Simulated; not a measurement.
# F on W(110): change of the work function

How does F on the hollow site change the work function of W(110) as the layer fills?

Main program and level: unnamed code; plane-wave DFT, PBE, built-in PAW.

### Step 1. The structure

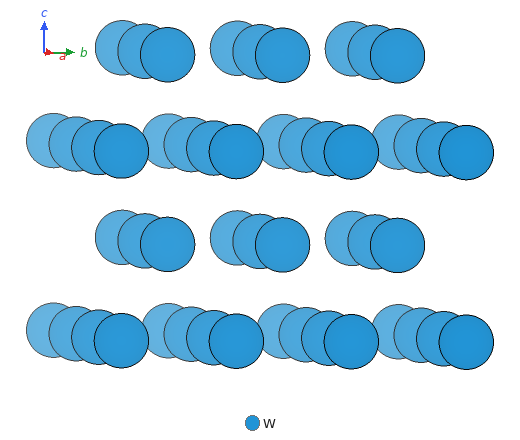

The starting structure, seen from the side, with the c axis up (tungsten blue). 3×3×1 cells are drawn. Some periodic images of atoms are drawn too.

The cell holds 4 atoms: 4 W. Cell: a = 2.737 Å, b = 2.737 Å, c = 24.703 Å, α = 90.0°, β = 90.0°, γ = 70.5°. Vacuum lies along c.

### Step 2. The clean slab

The bare slab comes first, as the zero from which every change is counted. The two lowest layers are held at bulk places and the upper ones relax. The dipole correction removes the false field that a one-sided slab makes across the periodic vacuum, so each face gets a flat vacuum level of its own.

Contents of input.yaml:

```yaml
crystal:
  lattice:
    - [2.2344574285, -1.58, 0.0]
    - [2.2344574285, 1.58, 0.0]
    - [0.0, 0.0, 24.7033722856]
  atoms:
    - { symbol: W, position: [0.0, 0.0, 0.3643227287] }
    - { symbol: W, position: [0.5, 0.5, 0.4547742429] }
    - { symbol: W, position: [0.0, 0.0, 0.5452257571] }
    - { symbol: W, position: [0.5, 0.5, 0.6356772713] }
kpoints:
  mp_grid: { grid: [12, 12, 1] }
hamiltonian:
  xc: pbe
scf:
  occupations: { method: fermi_dirac, width: 0.1 }
  convergence: { dr2_threshold: 1.0e-08 }
efield:
  axis: 3
  dipole_correction: true
  ramp_position: 0.97
  ramp_width: 0.06
relax:
  f_tol: 0.02
  max_steps: 60
  constraints: [{ sites: [0, 1] }]
output:
  write_potential: true
  write_density: true
  volumetric_format: npy
```

Launch:

```sh
$ dft run input.yaml --threads 4 --pin off --max-ram 6144MiB --backend cpu --events-out ev --progress --plain --runs-dir out
```

Numbers of over 12 decimals in the logs are rounded to 6 here.

The log of the run:

```text
Engine: dft, x86_64-unknown-linux-gnu
Pseudopotentials: kind: paw
Pseudopotential: W, paw, valence charge 14, recommended cutoff 420 eV (normal), W.paw
Functional definition: PBE
  parameter kappa = 0.804
  parameter beta = 0.066725
  exchange = pbe_x(kappa = kappa, mu = beta*pi^2/3)
  correlation = pbe_c(beta = beta)
Crystal: 4 atoms, lattice volume = 174.428 Å³
Basis set: ecut = 420 eV, 3461 PW (Γ), exchange–correlation on 40×40×360 points (8 copies of the dense FFT grid, shifted against one another)
Bands: 34, of which v1, the nominal top of the filled ones, is band 28 counted from 1 (27 counted from 0)
Symmetry: 4 space group operations
k-points: 43 of 144
Non-local potential: W, projectors of the file, l = 0: 3, l = 1: 2, l = 2: 2, l = 3: 1
PAW form: soft (Blöchl's): semilocal exchange-correlation on the pseudo side does not see the compensation charge
PAW one-centre angular grid: W, 590 points (default); XC on 64 Gauss nodes
Initial density: superposition of atomic densities (neutral atoms: chi_scale 0, normalization atom), corrected by the library's trained network
Initial wavefunctions: pseudopotential atomic-orbital guess
Functional: x = pbe(κ = 0.804, μ = 0.219515), c = pbe(β = 0.066725)
SCF iter   1: F=—  HF=-41536.547941 eV  |F-HF|=—  |Δ(HF+E_count)|=         —  Δρ=9.69e-3  dr2=1.99e0  ethr=1.77e-3  p=0.000 e·Å  D=2.38e-13 V/Å  ΔV_dip=-0.00 eV  dr2_dipole=2.75e-7  V_vac-E_F(+/−)=5.06/5.06 eV  ⟨swp⟩=7.9  Hψ=15776  notcnv=0  defer=16
efield: sawtooth ramp at fractional position 0.9700 (set: `efield.ramp_position`, or a place that a band, a saddle search or an elastic batch's reference lends), width 0.0600; the density the first Hamiltonian is built on has a dipole p = 0.000 e·Å; the dipole correction subtracts the counter field D = 2.38e-13 V/Å, which shifts the + side's vacuum level by -0.00 eV against the − side's; the planar-averaged density in the ramp window peaks in size at 1.1e-5 e/Å³
automatic band count: the SCF goes on with 40 bands, as 34 were too few: the levels above may hold too much charge
preconditioner: auto → LDOS  [metal: Δε(μ)=0.044 eV  Ē_g=6.098 eV  σ=0.100 eV  W_gap=0.11  n_scr=16 (ndim 8)  ℏωp=13.8 eV  f_vac=0.562  D(μ)=3.18/eV (n_scr^D=14)  β→1.0]
SCF iter   2: F=—  HF=-41536.463458 eV  |F-HF|=—  |Δ(HF+E_count)|=   8.45e-2  Δρ=3.80e-3  dr2=1.53e-1  ethr=1.77e-3  p=-0.000 e·Å  D=-1.41e-5 V/Å  ΔV_dip=0.00 eV  dr2_dipole=9.43e-8  V_vac-E_F(+/−)=4.91/4.91 eV  ⟨swp⟩=2.0  Hψ=2409  notcnv=0  defer=46
SCF iter   3: F=—  HF=-41536.454053 eV  |F-HF|=—  |Δ(HF+E_count)|=   9.40e-3  Δρ=7.33e-4  dr2=4.77e-3  ethr=2.73e-4  p=-0.000 e·Å  D=-5.83e-6 V/Å  ΔV_dip=0.00 eV  dr2_dipole=2.38e-8  V_vac-E_F(+/−)=4.90/4.90 eV  ⟨swp⟩=1.9  Hψ=2195  notcnv=0  defer=48
SCF iter   4: F=—  HF=-41536.453645 eV  |F-HF|=—  |Δ(HF+E_count)|=   4.08e-4  Δρ=2.26e-4  dr2=2.83e-4  ethr=8.51e-6  p=-0.000 e·Å  D=-2.80e-6 V/Å  ΔV_dip=0.00 eV  dr2_dipole=3.78e-9  V_vac-E_F(+/−)=4.90/4.90 eV  ⟨swp⟩=2.2  Hψ=2210  notcnv=0  defer=48
SCF iter   5: F=—  HF=-41536.453617 eV  |F-HF|=—  |Δ(HF+E_count)|=   2.83e-5  Δρ=8.21e-5  dr2=9.88e-6  ethr=5.05e-7  p=-0.000 e·Å  D=-1.58e-6 V/Å  ΔV_dip=0.00 eV  dr2_dipole=4.14e-10  V_vac-E_F(+/−)=4.90/4.90 eV  ⟨swp⟩=2.8  Hψ=2489  notcnv=0  defer=48
SCF iter   6: F=—  HF=-41536.453677 eV  |F-HF|=—  |Δ(HF+E_count)|=   6.00e-5  Δρ=1.85e-5  dr2=1.78e-6  ethr=1.76e-8  p=-0.000 e·Å  D=-3.86e-7 V/Å  ΔV_dip=0.00 eV  dr2_dipole=1.14e-13  V_vac-E_F(+/−)=4.90/4.90 eV  ⟨swp⟩=3.0  Hψ=2816  notcnv=0  defer=46
SCF iter   7: F=—  HF=-41536.453677 eV  |F-HF|=—  |Δ(HF+E_count)|=   1.78e-7  Δρ=5.89e-6  dr2=9.95e-8  ethr=3.18e-9  p=-0.000 e·Å  D=-1.01e-7 V/Å  ΔV_dip=0.00 eV  dr2_dipole=5.37e-13  V_vac-E_F(+/−)=4.90/4.90 eV  ⟨swp⟩=2.1  Hψ=2209  notcnv=0  defer=46
SCF iter   8: F=—  HF=-41536.453677 eV  |F-HF|=—  |Δ(HF+E_count)|=   1.72e-7  Δρ=2.08e-6  dr2=1.13e-8  ethr=1.79e-11  p=-0.000 e·Å  D=-5.36e-8 V/Å  ΔV_dip=0.00 eV  dr2_dipole=2.43e-13  V_vac-E_F(+/−)=4.90/4.90 eV  ⟨swp⟩=12.3  Hψ=12531  notcnv=0
SCF iter   9: F=-41536.453677 eV  HF=-41536.453677 eV  |F-HF|=2.94e-9  |Δ(HF+E_count)|=   2.50e-9  Δρ=6.34e-7  dr2=1.01e-9  ethr=1.79e-11  p=-0.000 e·Å  D=-1.42e-8 V/Å  ΔV_dip=0.00 eV  dr2_dipole=1.95e-17  V_vac-E_F(+/−)=4.90/4.90 eV  ⟨swp⟩=10.8  Hψ=10717  notcnv=0
SCF 1 converged in 9 iterations: F = -41536.453677 eV  dr2 = 1.01e-9
  greatest PAW one-centre occupation: 1.000 electrons in one spin orbital (limit 2), on the W atom at site 0 (counted from 0), in its partial waves of l = 0
relax step   1: F+E_penalty+E_count = -41536.45367728 eV  Δ(F+E_penalty+E_count) = +0.000e0 eV  max|allowed force component| = 6.535e-1 eV/Å  Δτ_max = 0.0000 Å  (9 SCF iters, accepted)
Bands: 40, of which v1, the nominal top of the filled ones, is band 28 counted from 1 (27 counted from 0)
Initial density: handed on by an earlier stage of this run
Initial wavefunctions: those handed on with the density
iter 1 solved again at ethr=9.58e-4 eV; its pass at ethr=3.10e-3 eV (dr2=5.36e-1 eV) is discarded
SCF iter   1: F=—  HF=-41536.451068 eV  |F-HF|=—  |Δ(HF+E_count)|=         —  Δρ=7.55e-3  dr2=5.51e-1  ethr=9.58e-4  p=-0.000 e·Å  D=-4.96e-7 V/Å  ΔV_dip=0.00 eV  dr2_dipole=8.25e-2  V_vac-E_F(+/−)=4.92/4.92 eV  ⟨swp⟩=1.6  Hψ=6453  notcnv=0  defer=49
efield: sawtooth ramp at fractional position 0.9700 (set: `efield.ramp_position`, or a place that a band, a saddle search or an elastic batch's reference lends), width 0.0600; the density the first Hamiltonian is built on has a dipole p = -0.000 e·Å; the dipole correction subtracts the counter field D = -4.96e-7 V/Å, which shifts the + side's vacuum level by +0.00 eV against the − side's; the planar-averaged density in the ramp window peaks in size at 4.2e-6 e/Å³
preconditioner: auto → LDOS  [metal: Δε(μ)=0.008 eV  Ē_g=6.108 eV  σ=0.100 eV  W_gap=0.02  n_scr=16 (ndim 8)  ℏωp=13.8 eV  f_vac=0.561  D(μ)=3.03/eV (n_scr^D=12)  β→1.0]
SCF iter   2: F=—  HF=-41536.439070 eV  |F-HF|=—  |Δ(HF+E_count)|=   1.20e-2  Δρ=5.12e-3  dr2=1.98e-1  ethr=9.58e-4  p=0.007 e·Å  D=7.37e-3 V/Å  ΔV_dip=-0.18 eV  dr2_dipole=2.51e-3  V_vac-E_F(+/−)=4.72/4.90 eV  ⟨swp⟩=2.7  Hψ=2768  notcnv=0  defer=49
SCF iter   3: F=—  HF=-41536.411548 eV  |F-HF|=—  |Δ(HF+E_count)|=   2.75e-2  Δρ=1.14e-3  dr2=8.40e-3  ethr=3.53e-4  p=0.005 e·Å  D=5.11e-3 V/Å  ΔV_dip=-0.13 eV  dr2_dipole=6.86e-5  V_vac-E_F(+/−)=4.79/4.91 eV  ⟨swp⟩=2.4  Hψ=2949  notcnv=0  defer=49
[...]
SCF iter   4: F=—  HF=-41536.466244 eV  |F-HF|=—  |Δ(HF+E_count)|=   1.02e-3  Δρ=1.79e-4  dr2=1.18e-4  ethr=9.14e-6  p=0.004 e·Å  D=3.68e-3 V/Å  ΔV_dip=-0.09 eV  dr2_dipole=5.75e-7  V_vac-E_F(+/−)=4.81/4.90 eV  ⟨swp⟩=2.5  Hψ=2483  notcnv=0  defer=49
SCF iter   5: F=—  HF=-41536.466261 eV  |F-HF|=—  |Δ(HF+E_count)|=   1.70e-5  Δρ=5.43e-5  dr2=8.97e-6  ethr=2.11e-7  p=0.003 e·Å  D=3.19e-3 V/Å  ΔV_dip=-0.08 eV  dr2_dipole=8.64e-7  V_vac-E_F(+/−)=4.82/4.90 eV  ⟨swp⟩=2.2  Hψ=2723  notcnv=0  defer=49
SCF iter   6: F=—  HF=-41536.466316 eV  |F-HF|=—  |Δ(HF+E_count)|=   5.47e-5  Δρ=1.68e-5  dr2=2.41e-6  ethr=1.60e-8  p=0.003 e·Å  D=2.93e-3 V/Å  ΔV_dip=-0.07 eV  dr2_dipole=2.52e-8  V_vac-E_F(+/−)=4.83/4.90 eV  ⟨swp⟩=2.8  Hψ=3011  notcnv=0  defer=49
SCF iter   7: F=—  HF=-41536.466316 eV  |F-HF|=—  |Δ(HF+E_count)|=   9.84e-8  Δρ=6.68e-6  dr2=1.22e-7  ethr=4.30e-9  p=0.003 e·Å  D=2.81e-3 V/Å  ΔV_dip=-0.07 eV  dr2_dipole=1.59e-9  V_vac-E_F(+/−)=4.83/4.90 eV  ⟨swp⟩=2.0  Hψ=2145  notcnv=0  defer=49
SCF iter   8: F=—  HF=-41536.466316 eV  |F-HF|=—  |Δ(HF+E_count)|=   1.35e-7  Δρ=2.67e-6  dr2=2.96e-8  ethr=2.18e-10  p=0.003 e·Å  D=2.77e-3 V/Å  ΔV_dip=-0.07 eV  dr2_dipole=7.82e-10  V_vac-E_F(+/−)=4.83/4.90 eV  ⟨swp⟩=3.0  Hψ=3077  notcnv=0  defer=49
SCF iter   9: F=-41536.466316 eV  HF=-41536.466316 eV  |F-HF|=3.67e-9  |Δ(HF+E_count)|=   1.99e-8  Δρ=7.34e-7  dr2=1.32e-9  ethr=1.79e-11  p=0.003 e·Å  D=2.76e-3 V/Å  ΔV_dip=-0.07 eV  dr2_dipole=5.70e-13  V_vac-E_F(+/−)=4.83/4.90 eV  ⟨swp⟩=11.2  Hψ=11238  notcnv=0
SCF 3 converged in 9 iterations: F = -41536.466316 eV  dr2 = 1.32e-9
relax step   3: F+E_penalty+E_count = -41536.46631625 eV  Δ(F+E_penalty+E_count) = -1.264e-2 eV  max|allowed force component| = 9.000e-2 eV/Å  Δτ_max = 0.0345 Å  (9 SCF iters, accepted)
SCF iter   1: F=—  HF=-41536.467006 eV  |F-HF|=—  |Δ(HF+E_count)|=         —  Δρ=7.95e-4  dr2=4.51e-3  ethr=1.73e-4  p=0.003 e·Å  D=2.76e-3 V/Å  ΔV_dip=-0.07 eV  dr2_dipole=5.29e-4  V_vac-E_F(+/−)=4.83/4.90 eV  ⟨swp⟩=2.1  Hψ=2956  notcnv=0  defer=49
efield: sawtooth ramp at fractional position 0.9700 (set: `efield.ramp_position`, or a place that a band, a saddle search or an elastic batch's reference lends), width 0.0600; the density the first Hamiltonian is built on has a dipole p = 0.003 e·Å; the dipole correction subtracts the counter field D = 2.76e-3 V/Å, which shifts the + side's vacuum level by -0.07 eV against the − side's; the planar-averaged density in the ramp window peaks in size at 2.5e-6 e/Å³
preconditioner: auto → LDOS  [metal: Δε(μ)=0.042 eV  Ē_g=6.069 eV  σ=0.100 eV  W_gap=0.10  n_scr=16 (ndim 8)  ℏωp=13.8 eV  f_vac=0.561  D(μ)=3.08/eV (n_scr^D=14)  β→1.0]
SCF iter   2: F=—  HF=-41536.466781 eV  |F-HF|=—  |Δ(HF+E_count)|=   2.25e-4  Δρ=3.58e-4  dr2=1.22e-3  ethr=8.05e-6  p=0.002 e·Å  D=2.05e-3 V/Å  ΔV_dip=-0.05 eV  dr2_dipole=4.65e-5  V_vac-E_F(+/−)=4.85/4.90 eV  ⟨swp⟩=2.0  Hψ=2582  notcnv=0  defer=49
SCF iter   3: F=—  HF=-41536.466695 eV  |F-HF|=—  |Δ(HF+E_count)|=   8.52e-5  Δρ=1.37e-4  dr2=1.44e-4  ethr=2.17e-6  p=0.002 e·Å  D=2.31e-3 V/Å  ΔV_dip=-0.06 eV  dr2_dipole=1.26e-5  V_vac-E_F(+/−)=4.84/4.90 eV  ⟨swp⟩=2.0  Hψ=2277  notcnv=0  defer=49
SCF iter   4: F=—  HF=-41536.466675 eV  |F-HF|=—  |Δ(HF+E_count)|=   2.02e-5  Δρ=3.26e-5  dr2=6.82e-6  ethr=2.57e-7  p=0.002 e·Å  D=2.20e-3 V/Å  ΔV_dip=-0.05 eV  dr2_dipole=8.20e-7  V_vac-E_F(+/−)=4.84/4.90 eV  ⟨swp⟩=3.4  Hψ=3095  notcnv=0  defer=49
SCF iter   5: F=—  HF=-41536.466723 eV  |F-HF|=—  |Δ(HF+E_count)|=   4.76e-5  Δρ=1.10e-5  dr2=2.53e-7  ethr=1.22e-8  p=0.002 e·Å  D=2.19e-3 V/Å  ΔV_dip=-0.05 eV  dr2_dipole=5.37e-9  V_vac-E_F(+/−)=4.84/4.90 eV  ⟨swp⟩=2.5  Hψ=2375  notcnv=0  defer=49
SCF iter   6: F=—  HF=-41536.466723 eV  |F-HF|=—  |Δ(HF+E_count)|=   2.64e-7  Δρ=4.54e-6  dr2=3.52e-8  ethr=4.52e-10  p=0.002 e·Å  D=2.20e-3 V/Å  ΔV_dip=-0.05 eV  dr2_dipole=1.71e-10  V_vac-E_F(+/−)=4.84/4.90 eV  ⟨swp⟩=2.8  Hψ=3007  notcnv=0  defer=49
SCF iter   7: F=-41536.466723 eV  HF=-41536.466723 eV  |F-HF|=5.68e-9  |Δ(HF+E_count)|=   7.87e-8  Δρ=1.73e-6  dr2=9.39e-9  ethr=1.79e-11  p=0.002 e·Å  D=2.20e-3 V/Å  ΔV_dip=-0.05 eV  dr2_dipole=1.08e-12  V_vac-E_F(+/−)=4.84/4.90 eV  ⟨swp⟩=11.5  Hψ=11405  notcnv=0
SCF 4 converged in 7 iterations: F = -41536.466723 eV  dr2 = 9.39e-9
relax step   4: F+E_penalty+E_count = -41536.46672319 eV  Δ(F+E_penalty+E_count) = -4.069e-4 eV  max|allowed force component| = 1.129e-2 eV/Å  Δτ_max = 0.0139 Å  (7 SCF iters, accepted)
NSCF: frozen V_eff on 43 k-points
the band table was solved once a step of the walk had ended and its energy, with any forces and stress, was formed, with the checks that follow a solve (9077 applications of the Hamiltonian). They found nothing against the state; the energy, forces and stress were not computed again (output.eigenvalues in the input reference)
WARN: The output density's exchange-correlation potential varies sharply where the density is thin. Do not read a vacuum level from v_tot or v_xc, or from such a field of the output density. On a cell that repeats whose density bears no net charge and no dipole along the vacuum's axis use v_es (v_loc + v_h of the components); under efield.dipole_correction with no amplitude use v_es + v_field, which holds any externa [...]
SCF converged after 7 iterations
Free energy (F): -41536.466723 eV
Harris-Foulkes:  -41536.466723 eV  (|F-HF|=5.68e-9)
Internal energy: -41536.366955 eV  (E = F + TS)
E sigma→0 (E₀):  -41536.416839 eV
Entropy (-TS):   -0.099768 eV (-24.942 meV/atom)
Fermi energy:    5.203880 eV
Dipole field:    D = 0.002197 V/Å  (p = 0.002118 e·Å, saw-weighted, corrected)
Work function:   Φ+ = 4.8447 eV   Φ− = 4.8989 eV
Levels:          The Fermi level and band energies are counted from a zero that moves with the ramp; work functions are not
--- Per-component energies (eV) ---
  E_band       = -1291.057246
  E_kinetic    = 1792.505387
  E_local      = -71121.558173  (includes V_loc(G=0)·N_el)
  E_nonlocal   = 4.576205
  E_hartree    = 34741.224917
  E_xc         = -1063.352008
  E_vxc        = -949.335306  (∫ρ·V_xc dr)
  E_paw        = -34249.938995  (= ΣΔE_a)
  E_vpaw       = -499.704009  (= ΣTr[D̂ρ^β])
  E_aug_tail   = -0.000235  (compensation charges beyond the density's cutoff)
  E_efield     = 0.000002  (sawtooth field / dipole correction)
  E_vefield    = -0.001025  (∫n·V_field dr)
  E_ewald      = 28360.175944
  E_smearing   = -0.099768  (= −TS)
  E_closure    = 0.000000  (closes the sum)
  Σ components = -41536.466723   (vs F -41536.466723, Δ=0.00e0)
--- Forces (eV/Å), atoms counted from 1 ---
  atom   1  W      0.00000000     0.00000000     0.36117693
  atom   2  W      0.00000000    -0.00000000    -0.34159744
  atom   3  W      0.00000000    -0.00000000    -0.00830038
  atom   4  W      0.00000000    -0.00000000    -0.01129443
  max |Σ_I F_I| component: 1.53e-5 eV/Å
--- Band table (eV; the first three rows and the last of 43) ---
  k-point 0: bands = [... 24 lower, 3.7540, 3.7892, 3.9762, 4.5401, 4.8127, 5.7605, 6.0199, 6.9297, ... 8 higher]
  k-point 1: bands = [... 24 lower, 3.5720, 3.7614, 4.1231, 4.4811, 4.8136, 5.3411, 6.2452, 6.7515, ... 8 higher]
  k-point 2: bands = [... 24 lower, 3.3977, 3.5331, 3.9616, 4.3822, 4.9156, 5.2947, 6.6226, 6.6532, ... 8 higher]
  k-point 42: bands = [... 24 lower, 3.7933, 5.7375, 5.8442, 6.2645, 6.3571, 6.8712, 7.2505, 8.8378, ... 8 higher]
--- Relaxed structure (4 steps of the walk, 3 accepted, 0 SCFs on fresh bases) ---
  F+E_penalty+E_count = -41536.46672319 eV   max|allowed force component| = 1.129e-2 eV/Å
  atoms:
    - { symbol: W, position: [0.0, 0.0, 0.3643227287] }
    - { symbol: W, position: [0.5, 0.5, 0.4547742429] }
    - { symbol: W, position: [-6.653929971959807e-19, 6.653929971959807e-19, 0.546759] }
    - { symbol: W, position: [0.5, 0.5, 0.635499] }
```

Run time: 24 s. Hardware: 4 threads of Intel Xeon Platinum 8259CL at 2.50GHz (Skylake/Cascade Lake), shared host; peak memory 0.66 GiB.

Relaxation path:

```tsv
step	energy less that of the first step (eV)	largest force component (eV/Å)
1	0.0000	0.6535
2	0.0440	1.3654
3	-0.0126	0.0900
4	-0.0130	0.0113
```

Relaxation step 2 was tried and not accepted.

Forces are held to the 4 operations that the run works with; a distortion that breaks them can't arise in this run.

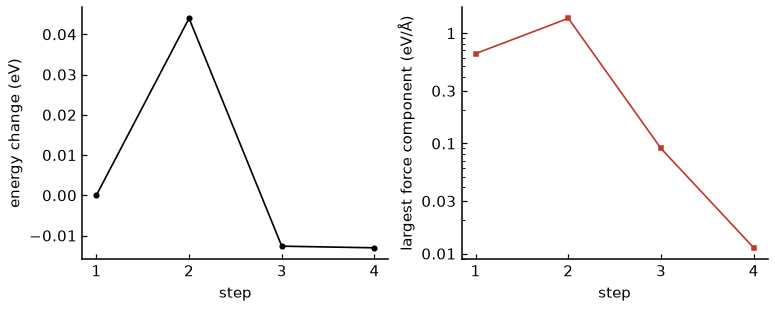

Energy and largest force along the relaxation.

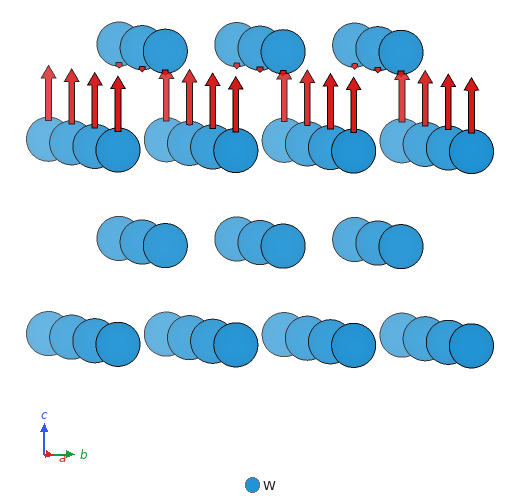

Displacements in the relaxation, exaggerated; the longest in the cell stands for 0.04 Å. 3×3×1 cells are drawn. Some periodic images of atoms are drawn too.

The atoms that moved most (Å):

```tsv
atom	dx	dy	dz	length
W3	0.000	0.000	0.038	0.038
```

The relaxed structure:

```xyz
4
Lattice="2.2345 -1.5800 0.0000 2.2345 1.5800 0.0000 0.0000 0.0000 24.7034" Properties=species:S:1:pos:R:3
W     0.0000    0.0000    9.0000
W     2.2345    0.0000   11.2345
W     0.0000    0.0000   13.5068
W     2.2345    0.0000   15.6990
```

This step gave:

```yaml
energy_at_zero_smearing: -41536.4168 eV
work_function_upper_face: 4.845 eV
work_function_lower_face: 4.899 eV
dipole_along_the_normal: 0.002118 e·Å
step_between_the_vacuum_levels: -0.05428 eV
```

Running mean over 2.234 Å of the planar mean; the ramp of the sawtooth is left out. The electron's electrostatic potential energy less the Fermi level by z:

```tsv
z (Å)	electron's electrostatic potential energy less the Fermi level (eV)
4	4.90
5	4.89
6	4.75
7	3.30
8	-5.75
9	-12.2
10	-12.6
11	-12.7
12	-12.5
13	-12.6
14	-13.0
15	-12.9
16	-11.5
17	-2.27
18	4.06
19	4.78
20	4.84
21	4.84
```

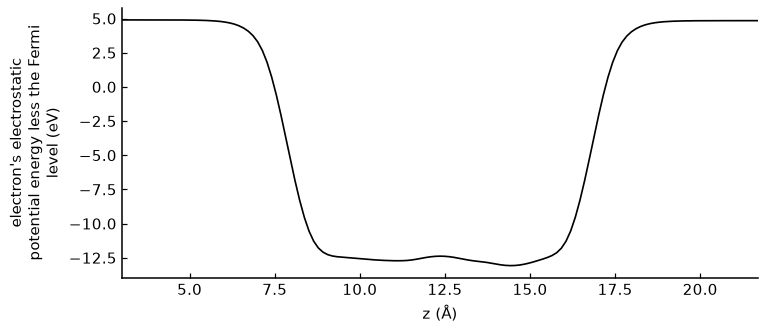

Electron's electrostatic potential energy less the Fermi level, plotted against z.

The relaxation took 4 steps and lowered the energy by 0.013 eV; the largest force on the free atoms ends at 0.011 eV/Å.

The work function of the upper face is 4.84 eV.

(Part 1 of 3 ends here.)

[Logs are printed without paths, hosts, clocks, repeated set-up lines and the standing remarks that a program may print on its own settings, such as how far it seeks lower states.]

[Hosts, paths, dates, database ids (printed as entryN), source tags and the programs' standing remarks are cut or masked in the printed files.]

[Maps of the electrostatic potential energy from the program leave out the sawtooth potential of an applied field or a dipole correction, so their vacuum need not be flat; planar profiles and work functions include it.]
